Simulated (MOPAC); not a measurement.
# C2F3N: frequency calculation

C2F3N, SMILES [C-]#[N+]C(F)(F)F, computed with PM6, closed shell (MOPAC 23.2.5).

The geometry was optimised with PM6.

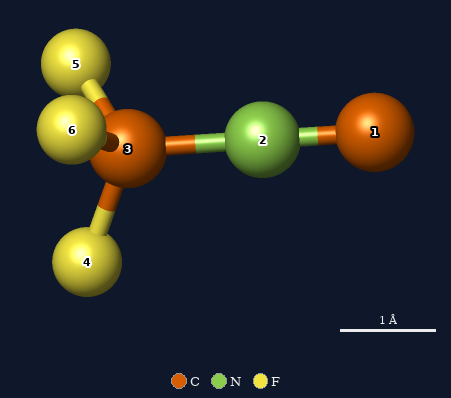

*The structure as given in the input (ball-and-stick view, seen at a tilt; atoms are numbered from 1 in the order of the input).*

Bond lengths as drawn: C–F 1.34 Å and C–N 1.18 to 1.42 Å.

### The input (job.mop)
```
PM6 THERMO(200,600,200) FORCE AUX(PRECISION=6) THREADS=1
C2F3N

C      0.885157 +1    -1.789719 +1     0.929917 +1
N      0.409548 +1    -0.826298 +1     0.431864 +1
C     -0.162014 +1     0.331100 +1    -0.167082 +1
F     -1.297736 +1     0.073481 +1    -0.824016 +1
F      0.647305 +1     0.912506 +1    -1.058562 +1
F     -0.466021 +1     1.283783 +1     0.720455 +1
```

Hardware: 1 thread of Intel Xeon @ 2.50GHz (Skylake/Cascade Lake), 64 GiB of memory available, shared host.

Launch command:
```bash
mopac job.mop
```

### Log
```
MOPAC v23.2.5
PM6 CALCULATION RESULTS

 *  PM6        - The PM6 Hamiltonian to be used
 *  FORCE      - FORCE CALCULATION SPECIFIED
 *  THREADS=1  - MULTI-THREADING NOT USED
 *  AUX        - OUTPUT AUXILIARY INFORMATION
 *  THERMO     - THERMODYNAMIC QUANTITIES TO BE CALCULATED
PM6 THERMO(200,600,200) FORCE AUX(PRECISION=6) THREADS=1
 C2F3N

   ATOM   CHEMICAL          X               Y               Z
  NUMBER   SYMBOL      (ANGSTROMS)     (ANGSTROMS)     (ANGSTROMS)

     1       C          0.88515700  *  -1.78971900  *   0.92991700  *
     2       N          0.40954800  *  -0.82629800  *   0.43186400  *
     3       C         -0.16201400  *   0.33110000  *  -0.16708200  *
     4       F         -1.29773600  *   0.07348100  *  -0.82401600  *
     5       F          0.64730500  *   0.91250600  *  -1.05856200  *
     6       F         -0.46602100  *   1.28378300  *   0.72045500  *

          CARTESIAN COORDINATES

    NO.       ATOM           X           Y           Z

     1         C          0.8852     -1.7897      0.9299
     2         N          0.4095     -0.8263      0.4319
     3         C         -0.1620      0.3311     -0.1671
     4         F         -1.2977      0.0735     -0.8240
     5         F          0.6473      0.9125     -1.0586
     6         F         -0.4660      1.2838      0.7205

           Empirical Formula: C2 N F3  =     6 atoms

      MOLECULAR POINT GROUP   :   C3v

      RHF CALCULATION, NO. OF DOUBLY OCCUPIED LEVELS = 17

          HEAT OF FORMATION =    -107.292262 KCALS/MOLE

          CARTESIAN COORDINATE DERIVATIVES

   NUMBER  ATOM         X            Y            Z

     1       C      0.003845     0.011731     0.000374
     2       N     -0.014241    -0.003667    -0.009920
     3       C     -0.000109    -0.014440    -0.000822
     4       F      0.003149     0.001877     0.004735
     5       F     -0.009844     0.006458    -0.002092
     6       F      0.017199    -0.001959     0.007724

 DIPOLE           X         Y         Z       TOTAL
 POINT-CHG.    -1.961    -0.000     0.000     1.961
 HYBRID         1.665     0.000     0.000     1.665
 SUM           -0.296    -0.000     0.000     0.296

          GRADIENT NORM =   0.03485

          MOLECULAR WEIGHT =   95.02

          ROTATIONAL CONSTANTS IN CM(-1)

          A =    0.19535316   B =    0.10283661   C =    0.10283470

           PRINCIPAL MOMENTS OF INERTIA IN UNITS OF 10**(-40)*GRAM-CM**2

          A =      143.2931   B =      272.2061   C =      272.2112

          ORIENTATION OF MOLECULE IN FORCE CALCULATION

    NO.       ATOM         X         Y         Z

     1          C      -2.3818   -0.0006    0.0000
     2          N      -1.1975   -0.0006    0.0000
     3          C       0.2255   -0.0000    0.0000
     4          F       0.7483    0.8140    0.9229
     5          F       0.7484    0.3927   -1.1662
     6          F       0.7494   -1.2059    0.2433

    FIRST DERIVATIVES WILL BE USED IN THE CALCULATION OF SECOND DERIVATIVES

          ESTIMATED TIME TO COMPLETE CALCULATION =        0.14 SECONDS

    FOR POINT-GROUP C3v  THERE ARE   6 UNIQUE SYMMETRY FUNCTIONS.

 STEP:   1 TIME =     0.00 SECS, INTEGRAL =      0.00 TIME LEFT: 172799.99
 STEP:   2 TIME =     0.00 SECS, INTEGRAL =      0.01 TIME LEFT: 172799.99
 STEP:   3 TIME =     0.00 SECS, INTEGRAL =      0.01 TIME LEFT: 172799.98
 STEP:   4 TIME =     0.00 SECS, INTEGRAL =      0.01 TIME LEFT: 172799.98
 STEP:   5 TIME =     0.00 SECS, INTEGRAL =      0.02 TIME LEFT: 172799.98
 STEP:   6 TIME =     0.00 SECS, INTEGRAL =      0.02 TIME LEFT: 172799.98
 STEP:   7 TIME =     0.00 SECS, INTEGRAL =      0.02 TIME LEFT: 172799.97
 STEP:   8 TIME =     0.00 SECS, INTEGRAL =      0.03 TIME LEFT: 172799.97
 STEP:   9 TIME =     0.00 SECS, INTEGRAL =      0.03 TIME LEFT: 172799.96
 STEP:  10 TIME =     0.00 SECS, INTEGRAL =      0.03 TIME LEFT: 172799.96
 STEP:  11 TIME =     0.00 SECS, INTEGRAL =      0.03 TIME LEFT: 172799.96
 STEP:  12 TIME =     0.00 SECS, INTEGRAL =      0.04 TIME LEFT: 172799.96
 STEP:  13                       INTEGRAL =      0.04 TIME LEFT: 172799.96
 STEP:  14                       INTEGRAL =      0.04 TIME LEFT: 172799.96
 STEP:  15                       INTEGRAL =      0.04 TIME LEFT: 172799.96
 STEP:  16                       INTEGRAL =      0.04 TIME LEFT: 172799.96
 STEP:  17                       INTEGRAL =      0.04 TIME LEFT: 172799.96
 STEP:  18                       INTEGRAL =      0.04 TIME LEFT: 172799.96

(To convert to Hartree/Bohr^2, multiply by (10^(-21) x N x a0^2)/(4.184 x 627.51) =  0.0642)

           FORCE MATRIX IN MILLIDYNES/ANGSTROM

                  C  1       N  2       C  3       F  4       F  5       F  6
 ------------------------------------------------------------------------------
     C    1  15.189641
     N    2  14.121031  20.352034
     C    3   1.116906   4.534343  15.705264
     F    4   0.028577   0.946354   5.757723   7.966274
     F    5   0.028580   0.946867   5.758521   1.340565   7.966274
     F    6   0.028656   0.946119   5.758904   1.340840   1.340565   7.966274

          HEAT OF FORMATION =    -107.292262 KCALS/MOLE

          ZERO POINT ENERGY      13.814 KCAL/MOL

           NORMAL COORDINATE ANALYSIS (Total motion = 1 Angstrom)

   Root No.       1         2         3         4         5         6         7         8

                 1 E       1 E       2 E       2 E       1 A1      3 E       3 E       2 A1

                 196.3     196.3     400.6     400.6     475.1     560.2     560.2     891.3

           1   -0.0000   -0.0000    0.0000    0.0000    0.2045    0.0000    0.0000    0.1942
           2    0.2797    0.1680   -0.0004   -0.0867    0.0001   -0.0127   -0.0697    0.0001
           3   -0.1709    0.2751   -0.0867    0.0003    0.0000   -0.0697    0.0126   -0.0000
           4    0.0000    0.0000   -0.0000   -0.0000    0.1860   -0.0000   -0.0000    0.1404
           5   -0.1190   -0.0715    0.0010    0.2545    0.0000    0.0499    0.2745    0.0001
           6    0.0727   -0.1170    0.2544   -0.0010    0.0000    0.2749   -0.0498   -0.0000
           7    0.0000    0.0000   -0.0000   -0.0000    0.1440    0.0000    0.0000   -0.1107
           8   -0.0862   -0.0518    0.0003    0.0726    0.0000   -0.0293   -0.1612   -0.0000
           9    0.0526   -0.0848    0.0726   -0.0003    0.0000   -0.1614    0.0292   -0.0000
          10   -0.0390   -0.2179   -0.0887   -0.0776   -0.1192   -0.0956   -0.0577   -0.0521
          11   -0.0197    0.0030    0.1664   -0.0813    0.0657   -0.1395    0.0239   -0.1173
          12    0.0172   -0.0034   -0.0379    0.1670    0.0746   -0.0616   -0.1325   -0.1331
          13   -0.1724    0.1422    0.1116   -0.0380   -0.1191    0.0978   -0.0539   -0.0521
          14   -0.0163   -0.0188   -0.1023   -0.1932    0.0317    0.1017    0.0775   -0.0566
          15   -0.0051   -0.0067    0.0740   -0.1019   -0.0942   -0.1153    0.1083    0.1681
          16    0.2114    0.0757   -0.0228    0.1156   -0.1191   -0.0022    0.1116   -0.0522
          17    0.0013   -0.0050   -0.0648    0.0957   -0.0975    0.0276   -0.1578    0.1739
          18    0.0090   -0.0240   -0.2147   -0.0644    0.0197    0.1204    0.0343   -0.0351

   Root No.       9        10        11        12

                 3 A1      4 E       4 E       4 A1

                1299.4    1318.3    1318.3    2046.7

           1   -0.1549   -0.0000   -0.0000   -0.4479
           2   -0.0000    0.0119   -0.0003   -0.0001
           3   -0.0000    0.0003    0.0121   -0.0000
           4   -0.0697    0.0000    0.0000    0.4644
           5   -0.0000   -0.0339    0.0007    0.0001
           6   -0.0000   -0.0007   -0.0342    0.0000
           7    0.4564   -0.0001   -0.0000   -0.0734
           8    0.0001    0.5253   -0.0113   -0.0000
           9    0.0000    0.0112    0.5302   -0.0000
          10   -0.0464   -0.0546   -0.0598   -0.0043
          11   -0.0633   -0.0946   -0.0975   -0.0014
          12   -0.0718   -0.1010   -0.1163   -0.0016
          13   -0.0464   -0.0241    0.0776   -0.0043
          14   -0.0305   -0.0245    0.0611   -0.0007
          15    0.0907    0.0561   -0.1870    0.0020
          16   -0.0464    0.0787   -0.0178   -0.0043
          17    0.0938   -0.1956    0.0431    0.0020
          18   -0.0189    0.0382   -0.0143   -0.0004

           MASS-WEIGHTED COORDINATE ANALYSIS (NORMAL COORDINATES)

   Root No.       1         2         3         4         5         6         7         8

                 1 E       1 E       2 E       2 E       1 A1      3 E       3 E       2 A1

                 196.3     196.3     400.6     400.6     475.1     560.2     560.2     891.3

           1   -0.0001   -0.0001    0.0000    0.0000    0.4388    0.0000    0.0000    0.4005
           2    0.5464    0.3338   -0.0005   -0.1661    0.0001   -0.0253   -0.1393    0.0002
           3   -0.3338    0.5464   -0.1662    0.0004    0.0000   -0.1392    0.0253   -0.0000
           4    0.0000    0.0000   -0.0000   -0.0001    0.4310   -0.0000   -0.0001    0.3127
           5   -0.2510   -0.1534    0.0013    0.5267    0.0001    0.1074    0.5926    0.0001
           6    0.1534   -0.2510    0.5266   -0.0014    0.0000    0.5927   -0.1074   -0.0000
           7    0.0000    0.0000   -0.0000   -0.0000    0.3089    0.0000    0.0001   -0.2282
           8   -0.1683   -0.1028    0.0004    0.1392    0.0001   -0.0584   -0.3223   -0.0001
           9    0.1028   -0.1683    0.1392   -0.0004    0.0000   -0.3223    0.0584   -0.0000
          10   -0.0958   -0.5444   -0.2137   -0.1873   -0.3216   -0.2401   -0.1451   -0.1351
          11   -0.0483    0.0075    0.4015   -0.1953    0.1774   -0.3503    0.0601   -0.3043
          12    0.0423   -0.0085   -0.0919    0.4023    0.2013   -0.1547   -0.3331   -0.3451
          13   -0.4235    0.3552    0.2691   -0.0912   -0.3215    0.2457   -0.1355   -0.1351
          14   -0.0401   -0.0470   -0.2460   -0.4659    0.0855    0.2554    0.1949   -0.1468
          15   -0.0124   -0.0167    0.1787   -0.2453   -0.2544   -0.2895    0.2724    0.4360
          16    0.5193    0.1892   -0.0554    0.2786   -0.3215   -0.0056    0.2807   -0.1353
          17    0.0033   -0.0125   -0.1566    0.2304   -0.2631    0.0693   -0.3968    0.4509
          18    0.0221   -0.0599   -0.5176   -0.1559    0.0530    0.3022    0.0864   -0.0909

   Root No.       9        10        11        12

                 3 A1      4 E       4 E       4 A1

                1299.4    1318.3    1318.3    2046.7

           1   -0.2869   -0.0000   -0.0000   -0.6621
           2   -0.0000    0.0190   -0.0004   -0.0001
           3   -0.0000    0.0004    0.0191   -0.0000
           4   -0.1394    0.0000    0.0000    0.7414
           5   -0.0000   -0.0585    0.0012    0.0002
           6   -0.0000   -0.0012   -0.0585    0.0000
           7    0.8452   -0.0002   -0.0000   -0.1085
           8    0.0002    0.8390   -0.0176   -0.0000
           9    0.0000    0.0176    0.8390   -0.0000
          10   -0.1080   -0.1096   -0.1191   -0.0079
          11   -0.1474   -0.1899   -0.1940   -0.0026
          12   -0.1671   -0.2029   -0.2314   -0.0029
          13   -0.1081   -0.0484    0.1544   -0.0079
          14   -0.0711   -0.0492    0.1217   -0.0012
          15    0.2112    0.1128   -0.3721    0.0037
          16   -0.1081    0.1580   -0.0354   -0.0080
          17    0.2184   -0.3929    0.0856    0.0038
          18   -0.0440    0.0768   -0.0285   -0.0008

          DESCRIPTION OF VIBRATIONS

 VIBRATION          2    1E          ATOM PAIR     ENERGY CONTRIBUTION    RADIAL
 FREQUENCY           196.27         F 4 -- F 5         +16.2% (126.2%)      0.0%
 TRANSITION DIPOLE   0.0071         C 3 -- F 4         +13.3% (114.1%)      0.4%
 TRAVEL (Ang.)       0.2875         F 4 -- F 6         +13.1% (113.3%)      0.2%
 REDUCED MASS        4.1554         C 3 -- F 5         +12.9% (112.6%)      0.3%
 EFFECTIVE MASS     16.3187         C 3 -- F 6         +12.8% (111.8%)      0.3%
 FORCE CONSTANT      0.0943         N 2 -- C 3         +12.7% (111.8%)      0.0%
                            C 1 -- N 2         +11.8% (107.3%)      0.0%

 VIBRATION          4    2E          ATOM PAIR     ENERGY CONTRIBUTION    RADIAL
 FREQUENCY           400.59         F 4 -- F 5         +19.1% ( 70.5%)     94.4%
 TRANSITION DIPOLE   0.0564         F 5 -- F 6         +14.3% ( 61.1%)     34.0%
 TRAVEL (Ang.)       0.2015         C 1 -- N 2         +13.4% ( 59.1%)      0.0%
 REDUCED MASS        4.1471         C 3 -- F 5         +12.9% ( 58.0%)      0.0%
 EFFECTIVE MASS     17.3333         N 2 -- C 3         +12.3% ( 56.6%)      0.0%
 FORCE CONSTANT      0.3921         F 4 -- F 6         +11.4% ( 54.4%)      7.1%
                            C 3 -- F 4         +10.3% ( 51.9%)      0.0%

 VIBRATION          5    1A1         ATOM PAIR     ENERGY CONTRIBUTION    RADIAL
 FREQUENCY           475.14         N 2 -- C 3         +35.2% (138.3%)    100.0%
 TRANSITION DIPOLE   1.7478         C 1 -- N 2         +13.9% ( 87.0%)    100.0%
 TRAVEL (Ang.)       0.2255         C 3 -- F 6         +11.8% ( 80.0%)      0.0%
 REDUCED MASS        2.7918         C 3 -- F 5         +11.8% ( 80.0%)      0.0%
 EFFECTIVE MASS     16.2181         C 3 -- F 4         +11.8% ( 80.0%)      0.0%
 FORCE CONSTANT      0.3713

 VIBRATION          7    3E          ATOM PAIR     ENERGY CONTRIBUTION    RADIAL
 FREQUENCY           560.19         N 2 -- C 3         +20.0% ( 89.0%)      0.0%
 TRANSITION DIPOLE   2.1483         F 4 -- F 6         +16.5% ( 80.9%)     15.8%
 TRAVEL (Ang.)       0.1783         F 5 -- F 6         +16.2% ( 80.1%)     18.5%
 REDUCED MASS        3.7879         C 3 -- F 5         +11.7% ( 68.1%)      2.3%
 EFFECTIVE MASS     16.5928         C 3 -- F 4         +11.6% ( 67.7%)      2.8%
 FORCE CONSTANT      0.7004

 VIBRATION          8    2A1         ATOM PAIR     ENERGY CONTRIBUTION    RADIAL
 FREQUENCY           891.26         N 2 -- C 3         +18.4% ( 70.0%)    100.0%
 TRANSITION DIPOLE   0.8832         F 4 -- F 5         +17.0% ( 67.4%)    100.0%
 TRAVEL (Ang.)       0.1473         F 5 -- F 6         +17.0% ( 67.4%)    100.0%
 REDUCED MASS        3.4886         F 4 -- F 6         +17.0% ( 67.4%)    100.0%
 EFFECTIVE MASS     17.1114
 FORCE CONSTANT      1.6327

 VIBRATION          9    3A1         ATOM PAIR     ENERGY CONTRIBUTION    RADIAL
 FREQUENCY          1299.43         N 2 -- C 3         +23.6% ( 81.5%)    100.0%
 TRANSITION DIPOLE   4.2381         C 3 -- F 6         +22.9% ( 80.4%)     34.9%
 TRAVEL (Ang.)       0.0898         C 3 -- F 5         +22.9% ( 80.4%)     34.8%
 REDUCED MASS        6.4296         C 3 -- F 4         +22.9% ( 80.4%)     34.9%
 EFFECTIVE MASS     13.2609
 FORCE CONSTANT      6.3965

 VIBRATION         11    4E          ATOM PAIR     ENERGY CONTRIBUTION    RADIAL
 FREQUENCY          1318.26         C 3 -- F 5         +29.3% ( 90.1%)     88.8%
 TRANSITION DIPOLE   4.5445         C 3 -- F 4         +24.9% ( 83.1%)     66.9%
 TRAVEL (Ang.)       0.0869         C 3 -- F 6         +19.0% ( 72.7%)      9.2%
 REDUCED MASS        6.7666         N 2 -- C 3         +18.7% ( 72.1%)      0.0%
 EFFECTIVE MASS     13.9072
 FORCE CONSTANT      6.9282

 VIBRATION         12    4A1         ATOM PAIR     ENERGY CONTRIBUTION    RADIAL
 FREQUENCY          2046.70         C 1 -- N 2         +73.2% ( 99.0%)    100.0%
 TRANSITION DIPOLE   8.9977         N 2 -- C 3         +26.0% ( 58.9%)    100.0%
 TRAVEL (Ang.)       0.0710         C 3 -- F 4          +0.3% (  6.0%)     12.6%
 REDUCED MASS        6.5411         C 3 -- F 5          +0.3% (  6.0%)     12.6%
 EFFECTIVE MASS     13.0921
 FORCE CONSTANT     16.1439

      SYMMETRY NUMBER FOR POINT-GROUP C3v =  3

          SYSTEM IS A GROUND STATE

 C2F3N

          MOLECULE IS NOT LINEAR

          THERE ARE 12 GENUINE VIBRATIONS IN THIS SYSTEM
          THIS THERMODYNAMICS CALCULATION IS LIMITED TO
          MOLECULES WHICH HAVE NO INTERNAL ROTATIONS

                    CALCULATED THERMODYNAMIC PROPERTIES
                                          *
   TEMP. (K)   PARTITION FUNCTION   H.O.F.    ENTHALPY  HEAT CAPACITY ENTROPY
                                   KCAL/MOL   CAL/MOLE    CAL/K/MOL  CAL/K/MOL

 298.00  VIB.     0.4744D+01                  1534.8991    11.1125     8.2447
         ROT.     0.3875D+05                   888.2803     2.9808    23.9752
         INT.     0.1838D+06                  2423.1794    14.0933    32.2199
         TRA.     0.8955D+27                  1480.4672     4.9680    39.5636
         TOT.                     -107.292    3903.6466    19.0613    71.7836

 200.00  VIB.     0.2106D+01                   606.6479     7.6304     4.5136
         ROT.     0.2130D+05                   596.1613     2.9808    22.7865
         INT.     0.4487D+05                  1202.8092    10.6112    27.3001
         TRA.     0.4924D+27                   993.6021     4.9680    37.5825
         TOT.                     -108.999    2196.4113    15.5792    64.8826

 400.00  VIB.     0.1166D+02                  2810.2610    13.7708    11.9062
         ROT.     0.6026D+05                  1192.3226     2.9808    24.8527
         INT.     0.7025D+06                  4002.5836    16.7516    36.7589
         TRA.     0.1393D+28                  1987.2043     4.9680    41.0261
         TOT.                     -105.206    5989.7879    21.7196    77.7850

 600.00  VIB.     0.6534D+02                  5948.1833    17.3042    18.2194
         ROT.     0.1107D+06                  1788.4838     2.9808    26.0613
         INT.     0.7233D+07                  7736.6672    20.2850    44.2807
         TRA.     0.2558D+28                  2980.8064     4.9680    43.0404
         TOT.                     -100.478   10717.4735    25.2530    87.3211

   *: NOTE: HEATS OF FORMATION ARE RELATIVE TO THE
            ELEMENTS IN THEIR STANDARD STATE AT 298K
              (=  Standard Enthalpy of Formation).

            Hvib:  Zero-point energy is not included.
                   frequencies of less than zero cm-1 are not included.
            Hrot = (3/2)RT
            Htra = (3/2)RT + pV = (5/2)RT

            Heat capacity is Cp, not Cv

           FORCE CONSTANT IN CARTESIAN COORDINATES (Millidynes/A)

    ATOM   CHEMICAL       X               Y               Z
   NUMBER   SYMBOL  FORCE CONSTANT  FORCE CONSTANT  FORCE CONSTANT

      1       C       15.186864        0.190782        0.190781
      2       N       20.258853        1.383825        1.383825
      3       C        9.329795        8.932023        8.932023
      4       F        1.711462        3.551790        4.312624
      5       F        1.712038        1.503976        6.359862
      6       F        1.712967        6.739815        1.123095

 *                    *
 * JOB ENDED NORMALLY *
 *                    *

 TOTAL JOB TIME:             0.07 SECONDS

 == MOPAC DONE ==
```

### Results in brief

| quantity | value |
| --- | --- |
| outcome | converged |
| heat of formation | −107.29 kcal/mol |
| basis functions | 24 |
| zero-point energy | 0.022014 hartree |
| wavenumbers, lowest and highest | 196 and 2047 cm⁻¹ |
| peak memory | 0.071 GiB |

### Remarks

MOPAC's energies along a path are heats of formation.
